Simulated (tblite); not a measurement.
## C$_{6}$H$_{12}$OSi$_{2}$: frequency calculation

System: C$_{6}$H$_{12}$OSi$_{2}$.
Method: GFN2-xTB harmonic vibrations, gas phase (tblite 0.8.0).

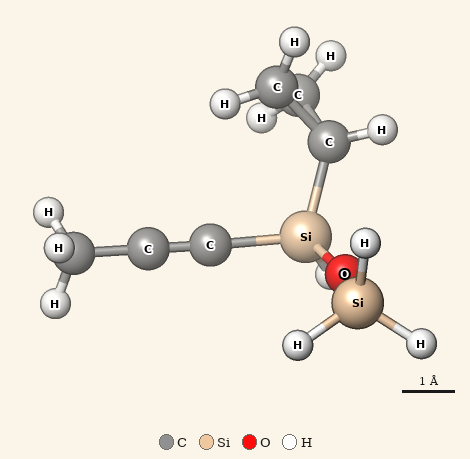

**Figure 1.** The structure as given in the input (ball-and-stick view, seen at a tilt). Bond lengths as drawn: C–C 1.21 to 1.50 Å, C–H 1.08 to 1.09 Å, C–Si 1.85 to 1.88 Å, H–Si 1.46 to 1.47 Å and O–Si 1.61 to 1.63 Å.

The input
```
{"job": {"kind": "ir", "xc": "GFN2-xTB", "basis": "xTB"}, "charge": 0, "multiplicity": 1}
C      2.803926     2.359739    -0.223273
C      1.857764     1.333249     0.153217
C      1.072263     0.475184     0.468624
Si    -0.170113    -0.811756     0.933927
O      0.177439    -2.223071     0.202654
Si     0.738910    -3.233577    -0.925101
C     -1.877020    -0.238289     0.384215
C     -2.421437     1.058969     0.912594
C     -2.039148     0.950433    -0.524290
H      3.075312     2.249115    -1.273149
H      2.363955     3.345884    -0.072983
H      3.704351     2.276729     0.385195
H     -0.101268    -1.125215     2.363846
H      0.611080    -4.555875    -0.317413
H      2.130417    -2.880449    -1.202733
H     -0.089533    -3.092275    -2.122912
H     -2.613823    -1.022267     0.245764
H     -3.470018     1.115047     1.166493
H     -1.788594     1.644908     1.562661
H     -1.148500     1.465335    -0.852271
H     -2.824886     0.925125    -1.265537
```

The first line tells a small driver script what to run in tblite; the rest is the geometry in Å.

Launch command:
```bash
OMP_NUM_THREADS=1 python <driver script> task.json out
```

What the program printed
```
mode    cm-1     km/mol
  1      -7.1      0.38
  2      20.3      0.01
  3      33.4      0.34
  4      33.9      0.07
  5      37.7      0.66
  6      61.6      0.72
  7     107.7      2.48
  8     143.8      3.17
  9     198.0      8.32
 10     227.5     10.89
 11     279.0      7.50
 12     307.3      5.99
 13     330.0      5.48
 14     348.4     38.28
 15     504.4     33.32
 16     583.1      2.26
 17     599.0     45.41
 18     612.3     42.11
 19     621.4    110.05
 20     698.9    270.56
 21     717.3    295.40
 22     771.8    252.33
 23     785.9    233.29
 24     810.8     27.73
 25     822.5    382.89
 26     847.9      6.30
 27     959.4      0.25
 28    1006.1     39.70
 29    1015.7      5.48
 30    1017.4      5.42
 31    1023.1     27.45
 32    1071.4     12.51
 33    1073.5     11.14
 34    1090.5    579.16
 35    1109.0    138.94
 36    1112.3      1.16
 37    1161.7      0.09
 38    1244.2      9.33
 39    1351.8     13.66
 40    1382.9      2.45
 41    1448.1      0.21
 42    1450.4      6.34
 43    1451.0      6.72
 44    1490.3      2.25
 45    2221.3    277.85
 46    2242.8    412.24
 47    2258.2    374.01
 48    2277.7    152.20
 49    2326.1    234.07
 50    2999.9     19.48
 51    3002.1     18.27
 52    3008.6     24.55
 53    3022.9     41.30
 54    3073.6     15.30
 55    3078.5     31.76
 56    3083.1     32.82
 57    3097.5     75.74
```

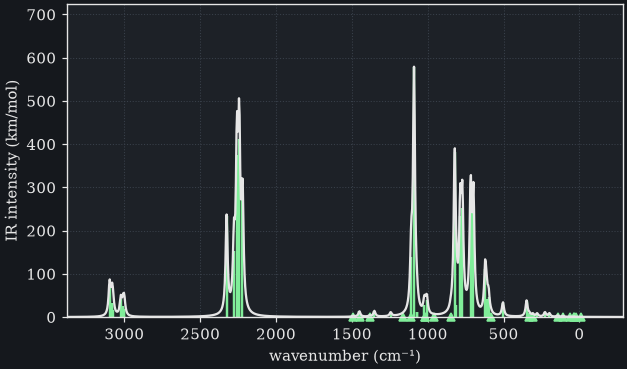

**Figure 2.** Harmonic infrared spectrum, unscaled: sticks (degenerate modes added up, dark ones marked on the axis) with a Lorentzian envelope of 16 cm⁻¹ full width, scaled to the tallest stick. 57 modes from 7i to 3098 cm⁻¹, none imaginary beyond the noise of the force constants (under 8i cm⁻¹). The strongest line is at 1090 cm⁻¹ (579 km/mol).

Key numbers

```tsv
quantity	value
outcome	converged
total energy	−721.3501 eV
zero-point energy	96.7180 kcal/mol
hardware	1 CPU thread, shared host
wall time	1.1 s
peak memory	0.18 GiB
```

Hardware: one thread of Arm Neoverse V1. The machine was shared with other jobs.
